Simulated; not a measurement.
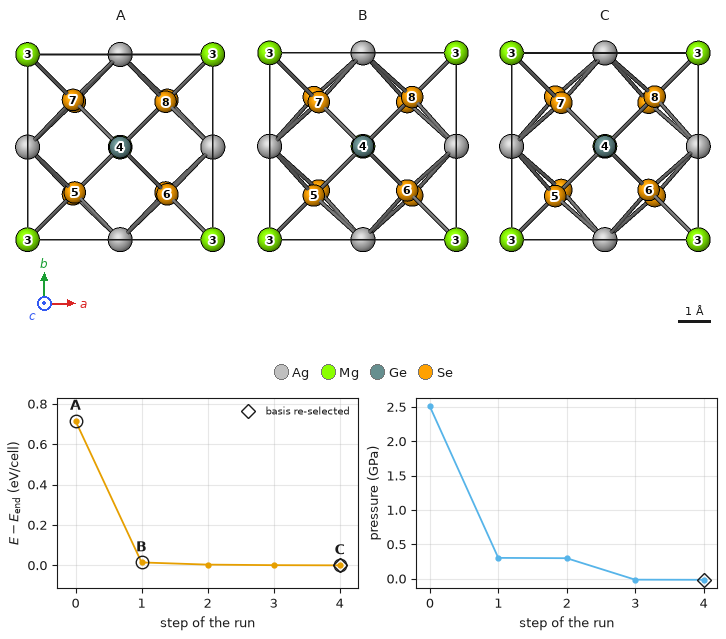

Frames of a relaxation of solid MgAg$_{2}$GeSe$_{4}$ (built on the stannite type), marked on the history of the run. The picture is a ball-and-stick view of the conventional cell (2 times the calculation's cell), seen along the c axis. Lengths and directions refer to the drawn axes.

Method: DFT, PBEsol, plane waves, PAW. Settings: plane-wave cutoff 420 eV; k-point mesh 6 × 6 × 6; occupations fermi dirac; smearing width 0.03 eV; no spin polarisation; cell and atoms relaxed; force threshold 0.01 eV/Å; at most 120 steps.

Describe the path.

The largest moves relative to the cell, 0.21 Å, are those of Se atoms. Mg and Ge and Ag stay in place. Cell: a = b 5.796 → 5.843 Å (+0.8 %), c 11.591 → 11.861 Å (+2.3 %). Volume +4.0 %. Among the contacts that change: Ge–Se 2.563 → 2.393 Å, Mg–Se 2.497 → 2.616 Å, Ag–Se 2.490 → 2.587 Å. Among the angles between lasting bonds that change: Se–Mg–Se 107.1° → 114.6°, Ag–Se–Ge 108.4° → 113.4°, Ag–Se–Ag 110.8° → 106.0°. The space group stays I-42m (No. 121). The energy falls by 0.716 eV per cell of the calculation in 3 accepted moves (4 points after the start). Largest force component: 0.85 eV/Å at the start, 0.00057 eV/Å at the end. The pressure goes from 2.51 to −0.02 GPa. At 1 point the geometry stayed and the basis and grid were re-selected for the new cell (energy shift of 1.0 meV per cell of the calculation at most each time). The run took 68 s on 4 threads of Arm Neoverse V1, on a shared host, peak memory 0.88 GiB. Energy changes below include the shifts from bases selected anew. From step 0 to 1: Se atoms move most (0.18 Å), volume +3.1 %, energy −0.701 eV per cell of the calculation. From step 1 to 4: Se atoms move most (0.03 Å), volume +0.9 %, energy −14.5 meV per cell of the calculation.

| step | E − E(0), meV/atom | largest force component, eV/Å | pressure, GPa | volume, Å³/atom | note |
| --- | --- | --- | --- | --- | --- |
| 0 | 0.00 | 0.8543 | 2.51 | 24.333 |  |
| 1 | -87.65 | 0.1530 | 0.30 | 25.090 |  |
| 2 | -89.00 | 0.0714 | 0.30 | 25.203 |  |
| 3 | -89.34 | 0.0006 | -0.01 | 25.307 |  |
| 4 | -89.46 | 0.0006 | -0.02 | 25.307 | same geometry, new basis |
